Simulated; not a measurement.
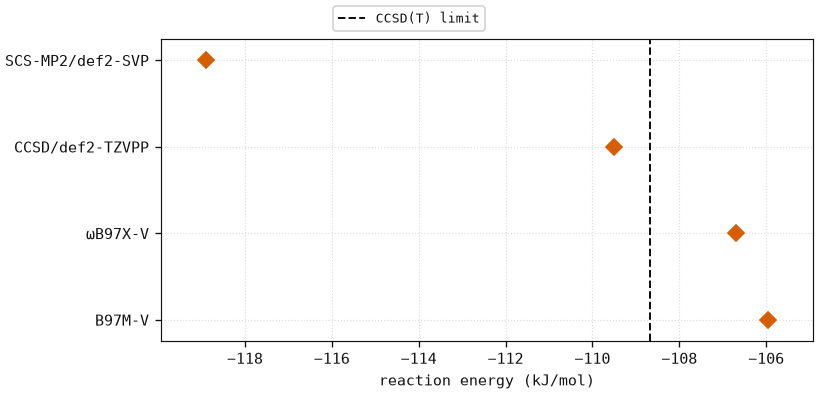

Electronic reaction energy of BSiNH₆O (NB[SiH2]O) + SiNH₅O₂ (N[SiH](O)O) → Si₂NH₇O₃ (O[SiH2]N[SiH](O)O) + BNH₄ (BN) (SMILES in brackets) at several levels (functionals in def2-TZVPP unless a basis is named), isolated molecules at PBE0-D4 triple-zeta geometries, minima by their frequencies, no zero-point or thermal terms. The line is frozen-core CCSD(T) at the basis limit (MP2 extrapolated from triple and quadruple zeta, plus CCSD(T) less MP2 in a smaller set). The distance of SCS-MP2/def2-SVP and CCSD/def2-TZVPP to the limit includes basis error.

Q: What do zero-point energy and temperature add?

A: Zero-point change −1.6 kJ/mol; at 298.15 K and 1 bar the CCSD(T) limit plus thermal terms gives an enthalpy of reaction of −111.0 and a free energy of −103.1 kJ/mol (harmonic PBE0-D4 modes, ideal gas).

Q: What range do the values span, the line included?

A: From −118.9 kJ/mol (SCS-MP2/def2-SVP) to −106.0 kJ/mol (B97M-V).

Note: one conformer of each flexible molecule.
